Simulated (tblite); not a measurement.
B₂SiH₄: polarizability calculation

B₂SiH₄, computed with GFN1-xTB, R-SCC (tblite 0.8.0).

The geometry comes from this level: GFN2-xTB.

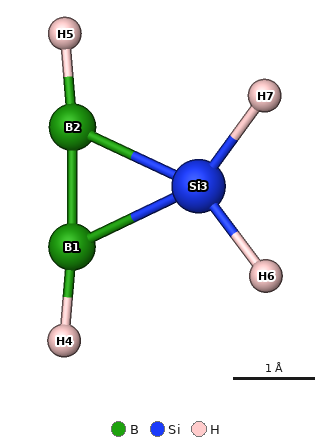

**Figure 1.** The input geometry (ball-and-stick view, seen at a tilt; atoms are numbered from 1 in the order of the input). Bond lengths as drawn: B–B 1.48 Å, B–H 1.17 Å, B–Si 1.99 Å and H–Si 1.48 Å.

**The input (script.py)**
```python
import json
import numpy as np
from tblite.interface import Calculator
from tblite.library import ffi
from tblite.interface import symbols_to_numbers

symbols = list(map(str, np.loadtxt("input.xyz", skiprows=2, usecols=0, dtype=str, ndmin=1)))
numbers = np.array(symbols_to_numbers(symbols))
positions = np.loadtxt("input.xyz", skiprows=2, usecols=(1, 2, 3), ndmin=2) / 0.5291772

def dipole(field):
    tb = Calculator("GFN1-xTB", numbers, positions, charge=0, uhf=0)
    tb.set("verbosity", 0)
    tb.set("accuracy", 0.01)
    tb.add("electric-field", ffi.new("double[3]", list(field)))
    return tb.singlepoint()

F = 0.001  # field step, atomic units
result = dipole([0.0, 0.0, 0.0])
alpha = np.array([(dipole(F * v).get('dipole') - dipole(-F * v).get('dipole')) / (2 * F) for v in np.eye(3)])
print(f"E = {result.get('energy'):.8f} Eh")
print("polarizability tensor (bohr^3)")
for row in alpha:
    print("".join(f"{v:12.4f}" for v in row))
w = np.linalg.eigvalsh((alpha + alpha.T) / 2)
print("principal values", np.round(w, 3), " isotropic %.3f" % w.mean())
out = {k: np.asarray(result.get(k)).tolist() for k in ("energy", "gradient", "charges", "dipole", "orbital-energies", "orbital-occupations")}
out.update(symbols=symbols, positions=(positions * 0.529177210903).tolist(), alpha=alpha.tolist())
json.dump(out, open("results.json", "w"))
```

**File input.xyz**
```
7
start geometry
B     -1.040800    -0.293210    -0.673130
B      0.290460    -0.925040    -0.825620
Si     0.292880     0.475110     0.584560
H     -2.125080     0.130910    -0.631620
H      1.292460    -1.482730    -1.031360
H     -0.363660     1.507200     1.419390
H      1.653740     0.587750     1.157780
```

Hardware: 1 thread of Arm Neoverse N1, 54 GiB of memory available, shared host.

Command:
```bash
python script.py
```

**Output**
```
E = -6.71276044 Eh
polarizability tensor (bohr^3)
     70.3782     -5.8997      4.6758
     -5.8999     57.1640     13.4735
      4.6757     13.4733     56.8191
principal values [41.577 70.113 72.672]  isotropic 61.454
```

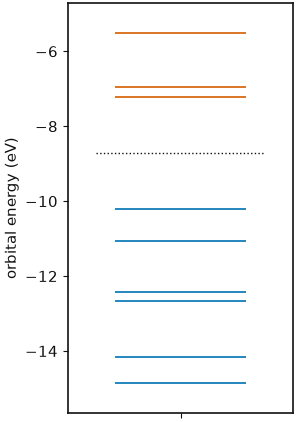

**Figure 2.** Orbital energies near the frontier; the dotted line parts filled from empty levels, and levels within 0.02 eV of each other stand side by side. Highest filled −10.22 eV, lowest empty −7.22 eV, 3.00 eV apart.

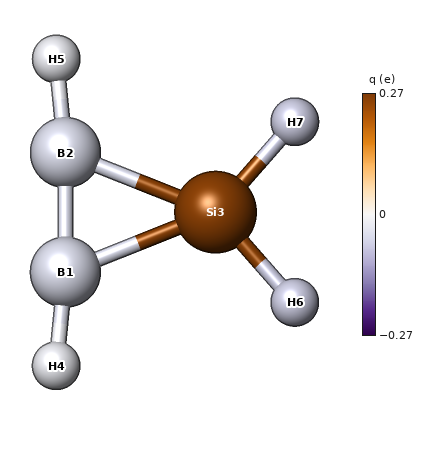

**Figure 3.** Mulliken charges, as the colour of each atom (ball-and-stick view, seen on its broad side; atoms are numbered from 1 in the order of the input). By element: B −0.05, Si +0.26 and H −0.06 to −0.02 e.

**Summary**

| quantity | value |
| --- | --- |
| outcome | converged |
| total energy | −6.712760 hartree |
| basis functions | 25 |
| largest force | 1.192 eV/Å |
| HOMO | −10.22 eV |
| LUMO | −7.22 eV |
| dipole moment | 2.01 D |
| peak memory | 0.069 GiB |

The tblite run behind this (7 atoms in its input) took 0.26 s on one thread of Arm Neoverse N1. The machine was shared with other jobs, which can slow a run.
